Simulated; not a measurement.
# Wannier-function calculation, with input and output: MgAs2C

System: MgAs2C (P-4m2, 4 atoms in the cell).
Method: maximally localised Wannier functions of PBE bands, plane waves, PAW, no spin polarisation.

The structure was built on a prototype by a generator; it need not be a known phase. The geometry comes from this level: r2SCAN. It belongs to a series of runs on one base structure; here: all s p, disentangled. Figures and captions count atoms from 1; the log counts them from 0 in places.

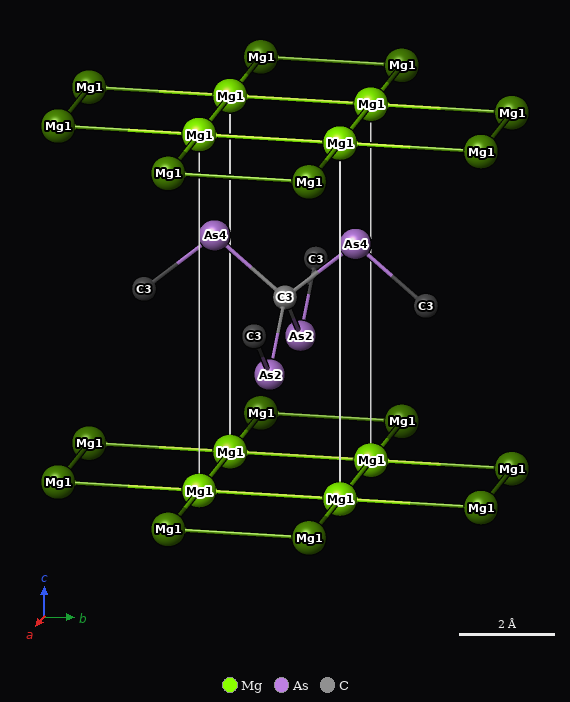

**Figure 1.** The structure (ball-and-stick view of the cell of the calculation, seen slightly off an axis; neighbours outside the cell are drawn fainter; atoms are numbered from 1 in the order of the input). An atom can appear more than once, as a periodic image.

Input
```yaml
crystal:
  lattice:
    - [3.0514594774, 0.0, 0.0]
    - [0.0, 3.0514594774, 0.0]
    - [0.0, 0.0, 7.8321634665]
  atoms:
    - { symbol: Mg, position: [0.0, 0.0, 0.0] }
    - { symbol: As, position: [0.0, 0.5, 0.337746667] }
    - { symbol: C, position: [0.5, 0.5, 0.5] }
    - { symbol: As, position: [0.5, 0.0, 0.662253333] }
kpoints:
  mp_grid: { grid: [6, 6, 4] }
  band_path:
    path:
      - [[0.0, 0.0, 0.0], [1.330471422586e-49, 0.5, -1.45977793207e-32], [0.5, 0.5, -2.620647619549e-17], [0.0, 0.0, 0.0], [2.641433061531e-34, -3.489065760399e-50, 0.5], [2.641433061531e-34, 0.5, 0.5], [0.5, 0.5, 0.5], [2.641433061531e-34, -3.489065760399e-50, 0.5]]
      - [[1.330471422586e-49, 0.5, -1.45977793207e-32], [2.641433061531e-34, 0.5, 0.5]]
      - [[0.5, 0.5, -2.620647619549e-17], [0.5, 0.5, 0.5]]
    npoints: 10
hamiltonian:
  xc: pbe
scf:
  occupations: { method: fermi_dirac, width: 0.02 }
  n_extra_bands: 16
output:
  forces: false
  stress: false
  eigenvalues: true
  wannier:
    kmesh: [6, 6, 2]
    projections:
      - { species: C, l: s, shell: 2 }
      - { species: C, l: p, shell: 2 }
      - { species: As, l: s, shell: 4 }
      - { species: As, l: p, shell: 4 }
      - { species: Mg, l: s, shell: 3 }
      - { species: Mg, l: p, shell: 3 }
    minimise: true
    write_hr: true
    conv_tol: 1.0e-08
    max_iter: 3000
    disentanglement: { window: [-14.81, 27.19], frozen_window: [3.19, 12.69] }
```

File wannier.win
```
! dft wannier90 interface
! projections by site (counted from 0) and shell: 2 2S, 2 2P, 1 4S, 3 4S, 1 4P, 3 4P, 0 3S, 0 3P
! states of the run's bands (counted from 1): 1-44
num_bands = 44
num_wann  = 16
num_iter  = 2000
conv_tol = 1e-8
conv_window = 5
dis_win_min = -14.81
dis_win_max = 27.19
dis_froz_min = 3.19
dis_froz_max = 12.69
dis_num_iter = 10000
guiding_centres = true
write_hr = true

begin unit_cell_cart
Ang
             3.0514594774                      0.0                      0.0
                      0.0             3.0514594774                      0.0
                      0.0                      0.0             7.8321634665
end unit_cell_cart

begin atoms_frac
Mg                       0.0                      0.0                      0.0
As                       0.0                      0.5              0.337746667
C                        0.5                      0.5                      0.5
As                       0.5                      0.0              0.662253333
end atoms_frac

mp_grid = 6 6 2
```

Hardware: 4 threads of Intel Xeon (Granite Rapids), 32 GiB of memory available, shared host.

Launched with:
```bash
dft run input.yaml --threads 4 --pin off --max-ram 3686MiB --backend cpu --events-out ev --progress --plain --runs-dir out
```

The program's output
```
Mg: the file doesn't list 3p, so it is added from the neutral free atom; the dataset's partial waves leave at most 1.8e-2 of an orbital's norm unspanned inside its sphere
scf.n_extra_bands = 16 over 22 filled bands (N_el = 44.0): the run solves 38 bands
Engine: dft, x86_64-unknown-linux-gnu
Pseudopotentials: kind: paw
Pseudopotential: Mg, paw, valence charge 10, recommended cutoff 420 eV (normal), Mg.paw
Pseudopotential: As, paw, valence charge 15, recommended cutoff 420 eV (normal), As.paw
Pseudopotential: C, paw, valence charge 4, recommended cutoff 420 eV (normal), C.paw
Functional definition: PBE
  parameter kappa = 0.804
  parameter beta = 0.06672455060314922
  exchange = pbe_x(kappa = kappa, mu = beta*pi^2/3)
  correlation = pbe_c(beta = beta)
Crystal: 4 atoms, lattice volume = 72.928 Å³
Basis set: ecut = 420 eV, 1419 PW (Γ)
Bands: 38, of which v1, the nominal top of the filled ones, is band 22 counted from 1 (21 counted from 0)
Symmetry: 8 space group operations
Space group: P-4m2 (ITA 115), of the structure as read, at distance tolerance 4.2e-5 Å
k-points: 30 of 144 (time reversal used)
Non-local potential: Mg, projectors of the file, l = 0: 3, l = 1: 2, l = 2: 1
Non-local potential: As, projectors of the file, l = 0: 2, l = 1: 2, l = 2: 3, l = 3: 1
Non-local potential: C, projectors of the file, l = 0: 2, l = 1: 2, l = 2: 1
PAW form: soft (Blöchl's): semilocal exchange-correlation on the pseudo side does not see the compensation charge
PAW one-centre angular grid: Mg, 110 points (default); XC on 64 Gauss nodes
PAW one-centre angular grid: As, 590 points (default); XC on 64 Gauss nodes
PAW one-centre angular grid: C, 110 points (default); XC on 64 Gauss nodes
Initial density: superposition of atomic densities (neutral atoms: chi_scale 0, normalization atom), corrected by the library's trained network
Initial wavefunctions: pseudopotential atomic-orbital guess
Functional: x = pbe(κ = 0.804, μ = 0.2195149727645171), c = pbe(β = 0.06672455060314922)
SCF iter   1: F=—  HF=-11884.900677 eV  |F-HF|=—  |Δ(HF+E_count)|=         —  Δρ=6.24e-3  dr2=2.19e-1  ethr=1.77e-3  ⟨swp⟩=6.0  Hψ=5201  notcnv=0  defer=58
preconditioner: auto → Kerker (q_TF=auto, 2.508 Å⁻¹)  [metal: Δε(μ)=0.020 eV  Ē_g=14.693 eV  σ=0.020 eV  W_gap=0.24  n_scr=18 (ndim 8)  ℏωp=17.4 eV  f_vac=0.000  D(μ)=3.98/eV (n_scr^D=38)]
SCF iter   2: F=—  HF=-11884.884228 eV  |F-HF|=—  |Δ(HF+E_count)|=   1.64e-2  Δρ=3.48e-3  dr2=7.65e-2  ethr=4.98e-4  ⟨swp⟩=1.1  Hψ=1382  notcnv=0  defer=120
SCF iter   3: F=—  HF=-11884.875008 eV  |F-HF|=—  |Δ(HF+E_count)|=   9.22e-3  Δρ=1.21e-3  dr2=6.99e-3  ethr=1.74e-4  ⟨swp⟩=2.0  Hψ=1049  notcnv=0  defer=227
SCF iter   4: F=—  HF=-11884.873906 eV  |F-HF|=—  |Δ(HF+E_count)|=   1.10e-3  Δρ=5.45e-4  dr2=1.06e-3  ethr=1.59e-5  ⟨swp⟩=2.8  Hψ=1490  notcnv=0  defer=284
SCF iter   5: F=—  HF=-11884.873767 eV  |F-HF|=—  |Δ(HF+E_count)|=   1.39e-4  Δρ=2.63e-4  dr2=5.87e-5  ethr=2.40e-6  ⟨swp⟩=2.7  Hψ=1415  notcnv=0  defer=284
SCF iter   6: F=—  HF=-11884.873771 eV  |F-HF|=—  |Δ(HF+E_count)|=   3.60e-6  Δρ=9.83e-5  dr2=1.31e-5  ethr=1.33e-7  ⟨swp⟩=2.1  Hψ=1438  notcnv=0  defer=284
SCF iter   7: F=—  HF=-11884.873771 eV  |F-HF|=—  |Δ(HF+E_count)|=   4.49e-8  Δρ=2.77e-5  dr2=8.99e-7  ethr=2.98e-8  ⟨swp⟩=2.8  Hψ=1407  notcnv=0  defer=284
SCF iter   8: F=-11884.873771 eV  HF=-11884.873771 eV  |F-HF|=2.26e-8  |Δ(HF+E_count)|=   1.05e-7  Δρ=7.88e-6  dr2=6.63e-8  ethr=2.27e-10  ⟨swp⟩=7.3  Hψ=5170  notcnv=0
SCF 1 converged in 8 iterations: F = -11884.873771 eV  dr2 = 6.63e-8
  greatest PAW one-centre occupation: 1.000 electrons in one spin orbital (limit 2), on the Mg atom at site 0 (counted from 0), in its partial waves of l = 0
```

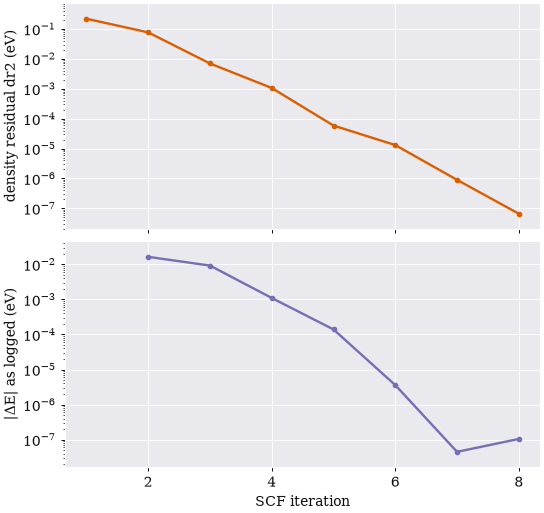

**Figure 2.** Convergence of the self-consistent field: density residual dr2 and size of the energy change against the SCF iteration. The residual falls at every step.

```
NSCF: frozen V_eff on 93 k-points
NSCF: frozen V_eff on 23 k-points
WARN: eigensolver did not converge (k=21): 1 band(s) unlocked after 20 sweeps at ethr=1.58e-12 eV (storage-precision floor; scheduled 1.00e-12 eV) (lowest unlocked band 37, counted from 0; max residual 8.50e-6 eV among the unlocked bands, 8.50e-6 eV over every band; other slots of this pass that fall short are told together in one closing line; warning suppressed until the next SCF loop or pass starts)
the Wannier pass solved 23 of the 72 points of its mesh, and has the states at the others by symmetry: states obtained by the crystal's operations at points that were solved too leave a residual of 5.38e-13 eV (read by the count's bands and the next), within 1.11e-5 eV
NSCF: frozen V_eff on 23 k-points
the Wannier pass solved 23 of the 72 points of its mesh, and has the states at the others by symmetry: states obtained by the crystal's operations at points that were solved too leave a residual of 3.54e-13 eV (read by the count's bands and the next), within 1.11e-5 eV
SCF converged after 8 iterations
Free energy (F): -11884.873771 eV
Harris-Foulkes:  -11884.873771 eV  (|F-HF|=2.26e-8)
Internal energy: -11884.872264 eV  (E = F + TS)
E sigma→0 (E₀):  -11884.873017 eV
Entropy (-TS):   -0.001506 eV (-0.377 meV/atom)
Fermi energy:    9.391525 eV
--- Per-component energies (eV) ---
  E_band       = -837.624926
  E_kinetic    = 368.878872
  E_local      = -5616.234421  (includes V_loc(G=0)·N_el)
  E_nonlocal   = -1217.355269
  E_hartree    = 2726.488684
  E_xc         = -234.781302
  E_vxc        = -254.568959  (∫ρ·V_xc dr)
  E_paw        = -4062.195127  (= ΣΔE_a)
  E_vpaw       = 428.672667  (= ΣTr[D̂ρ^β])
  E_aug_tail   = 0.000018  (compensation charges beyond the density's cutoff)
  E_ewald      = -3849.673718
  E_smearing   = -0.001506  (= −TS)
  E_closure    = -0.000000  (closes the sum)
  Σ components = -11884.873771   (vs F -11884.873771, Δ=0.00e0)
--- Band table (eV; the first three rows and the last of 30) ---
  k-point 0: bands = ["-67.0579", "-33.8315", "-33.7906", "-33.7906", "-27.1580", "-27.1560", "-27.1109", "-27.1109", "-27.1104", "-27.1082", "-27.0684", "-27.0682", "-27.0583", "-27.0583", "-7.5917", "-3.7253", "1.0845", "5.6249", "5.6632", "5.6632", "6.3477", "11.1947", "11.5921", "11.6802", "11.6802", "14.5971", "15.1699", "15.1699", "16.1488", "17.5783", "18.4732", "18.7270", "20.2475", "20.2475", "22.1024", "22.1937", "23.1519", "23.1519"]
  k-point 1: bands = ["-67.0579", "-33.8315", "-33.7906", "-33.7906", "-27.1580", "-27.1560", "-27.1109", "-27.1109", "-27.1104", "-27.1082", "-27.0684", "-27.0682", "-27.0583", "-27.0583", "-7.5895", "-3.7490", "1.3070", "4.4735", "5.6636", "5.6636", "7.6922", "10.7256", "11.6673", "11.6673", "11.8565", "14.1797", "15.2364", "15.2364", "16.0637", "17.4211", "18.4702", "19.5691", "19.9571", "19.9571", "21.5401", "22.0703", "23.3381", "23.5625"]
  k-point 2: bands = ["-67.0579", "-33.8315", "-33.7906", "-33.7906", "-27.1580", "-27.1560", "-27.1109", "-27.1109", "-27.1104", "-27.1082", "-27.0683", "-27.0682", "-27.0583", "-27.0583", "-7.5872", "-3.7722", "1.5991", "3.7747", "5.6638", "5.6638", "8.8033", "10.0648", "11.6545", "11.6545", "12.0554", "13.7403", "15.3056", "15.3056", "16.2511", "16.7537", "19.7076", "19.7076", "19.8384", "19.9791", "20.7025", "20.8804", "23.9429", "23.9429"]
  k-point 29: bands = ["-67.0543", "-33.8265", "-33.8147", "-33.8147", "-27.1326", "-27.1265", "-27.1265", "-27.1131", "-27.1102", "-27.1102", "-27.0711", "-27.0606", "-27.0509", "-27.0509", "-2.8586", "-1.4084", "-1.4084", "2.5812", "4.7977", "5.4770", "5.4770", "6.4831", "10.6500", "11.9514", "11.9514", "11.9577", "12.4351", "12.4351", "13.7713", "14.0032", "16.7111", "18.7654", "18.7654", "20.5061", "20.5061", "21.0306", "21.6569", "23.8048"]
Wannier search: line search 1 of at most 3000: gauge-dependent spread (as the search counts it) 11.0575628 Å², largest recent change 4.1e0 Å² and fall left 4.8e-2 Å² against conv_tol 1.0e-8 Å², 0 stops escaped
WARN: [file] by an estimate from the overlaps, the levels of the selected subspace lie 0.023 eV from the frozen bands on average, midway between mesh points. Up to 0.02 eV counts as a good interpolation. More projections, another frozen window or a finer output.wannier.kmesh can bring them closer
WARN: [file] 262 periodic images of 248 elements of H(R) lie 4.88e-4 to 1.95e-3 Å beyond their element's nearest image, near the 9.77e-4 Å window within which an element is shared among its images; whether they share it moves the interpolated H(k) by 8.6e-2 eV (Frobenius norm, root mean square over the Brillouin zone); at the model's own mesh points H(k) does not change
```

File wannier.spreads.toml
```
omega_i_ang2 = 21.261199516474278
omega_d_ang2 = 0.11402847230969583
omega_od_ang2 = 5.199729484049457
omega_total_ang2 = 26.574957472833432
least_projectability = 0.3518409549682844
b_vectors_match_mmn = true
n_iter = 56
converged = true
rejected_fitted_steps = 2
dis_converged = true
dis_n_iter = 602
dis_n_moved = 0
dis_level_miss = 0.02346263079591592

[[wannier]]
r = [1.1857385205801645, 1.5255351089075007, 4.200927123213872]
spread = 1.0694093896135861

[[wannier]]
r = [1.5255360157978002, 1.185735452928635, 3.6312407120036205]
spread = 1.069411057582915

[[wannier]]
r = [1.525506126634944, 1.865476034557618, 3.630823941065633]
spread = 1.070057023435524

[[wannier]]
r = [1.8654788582259019, 1.525512668416283, 4.201335153464009]
spread = 1.0700590351306758

[[wannier]]
r = [0.00029871773106349744, 0.9674600290567853, 2.9599613800743207]
spread = 1.4525074377151697

[[wannier]]
r = [0.9674609320266256, 0.00029896998189385366, 4.8722008306289135]
spread = 1.452508025819398

[[wannier]]
r = [2.0802964131256476, 0.000213770923533958, 4.867756034438768]
spread = 1.4599640614417488

[[wannier]]
r = [0.00021365068688340203, 2.0802956425809342, 2.9644086604276243]
spread = 1.4599644884371905

[[wannier]]
r = [1.5287163449644317, -0.5383393865171545, 5.671449312886305]
spread = 1.54771314796902

[[wannier]]
r = [-0.5383391849609038, 1.5287172841661674, 2.1607140777145064]
spread = 1.5477136353747118

[[wannier]]
r = [1.5290323343957206, 0.5349089025219897, 5.671121186397035]
spread = 1.5569717911332432

[[wannier]]
r = [0.5349090750684815, 1.5290331348366282, 2.161042341237014]
spread = 1.556972059248567

[[wannier]]
r = [0.40868879442426015, 0.1646483074358223, -0.6665758579144038]
spread = 2.448714522397139

[[wannier]]
r = [0.16465702454503903, 0.40870316914955496, 0.6665610877392344]
spread = 2.4487219399976157

[[wannier]]
r = [0.0793229675959717, -0.6694650063654851, 0.13023240142193235]
spread = 2.682132965710941

[[wannier]]
r = [-0.6694664665779373, 0.07931615599695013, -0.13021797033368704]
spread = 2.6821368918254476

[[curvature_check]]
after_line_search = 17
omega_tilde_before_ang2 = 9.597126121945758
krylov_steps = 76
lowest_ritz_value_ang2 = -0.8430291615543981
residual_ang2 = 1.0935154619031903e-17
settled = true
first_negative_step = 3
curvature_along_ang2 = -2.708217793347137
angle_rad = 1.0470069673700735
omega_tilde_after_ang2 = 6.9521494678637366
outcome = "escaped"

[[curvature_check]]
after_line_search = 56
omega_tilde_before_ang2 = 5.313757956359153
krylov_steps = 36
lowest_ritz_value_ang2 = 0.05120214565112409
residual_ang2 = 4.404715229393831e-10
settled = true
outcome = "no-negative-curvature"
```

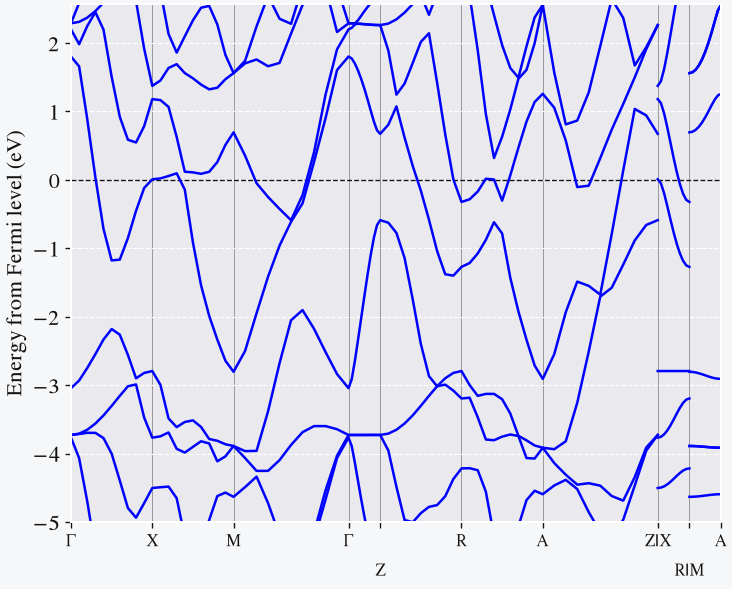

**Figure 3.** Band structure along Γ–X–M–Γ–Z–R–A–Z|X–R|M–A, with energies from the Fermi level. Bands cross the Fermi level: a metal at this level of theory.

Results in brief

- outcome: converged
- space group (tolerance 0.01 Å): P-4m2 (115)
- electrons treated: 44
- free energy: −11884.8738 eV
- total spread of the Wannier functions: 26.575 Å²
- Fermi energy: 9.392 eV
- band gap: none (metallic)
- wall time: 4.8 s (CPU time 16 s)
- peak memory: 0.47 GiB

Warnings of the run: the eigensolver left some states unconverged.
